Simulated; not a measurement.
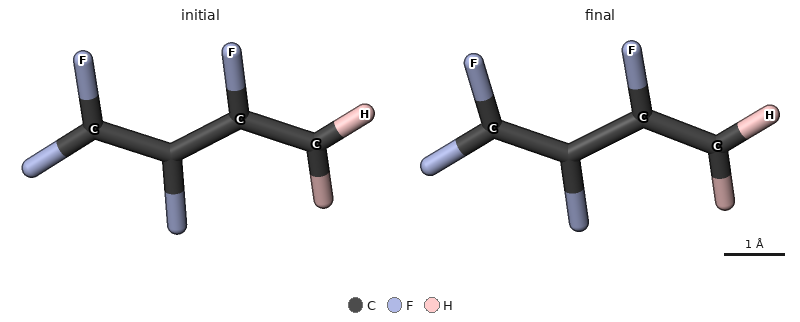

The structure of C4H2F4 (coarse preliminary run) before (left) and after (right) a relaxation, at one scale.

A stick model, seen at a tilt.

The start comes from a force field.

These are results of RKS PBE-D4/def2-SVP, not measurements.

The input:
```yaml
crystal:
  periodic: [false, false, false]
  atoms:
    - {symbol: C, position_ang: [1.484500, 0.119000, -1.160700]}
    - {symbol: C, position_ang: [0.660600, -0.263900, -0.167600]}
    - {symbol: F, position_ang: [1.114200, -1.241400, 0.612800]}
    - {symbol: C, position_ang: [-0.573900, 0.268700, 0.124200]}
    - {symbol: F, position_ang: [-1.111800, 1.234400, -0.696500]}
    - {symbol: C, position_ang: [-1.427300, -0.144000, 1.129000]}
    - {symbol: F, position_ang: [-2.615000, 0.406300, 1.311800]}
    - {symbol: F, position_ang: [-0.985600, -1.119200, 1.964700]}
    - {symbol: H, position_ang: [1.120800, 0.965000, -1.808500]}
    - {symbol: H, position_ang: [2.416400, -0.276100, -1.306400]}
basis:
  gaussian: {orbitals: def2-SVP}
hamiltonian: {xc: pbe, dispersion: d4}
relax: {f_tol: 0.03, max_steps: 200}
```

Launched with:
```bash
dft run in.yaml --threads 4 --pin off --events-out ev --progress --plain --max-ram 11315MiB
```

**What changed between the two?**

Over 5 geometry steps the energy falls by 12.0 kcal/mol. The largest force component goes from 4.5 to 0.0037 eV/Å. The atom that moves furthest after the best rigid fit is F8 (0.16 Å). By element the largest moves are F 0.16 Å, H 0.09 Å, C 0.06 Å. Some distances before and after: C2–C4 1.376 → 1.460 Å, C1–H10 1.023 → 1.098 Å, C6–F8 1.358 → 1.317 Å, C1–H9 1.126 → 1.096 Å. Bond angles that change, for instance: F7–C6–F8 120.4° → 112.5°, C4–C6–F8 117.5° → 125.0°, C1–C2–F3 115.7° → 121.3°.
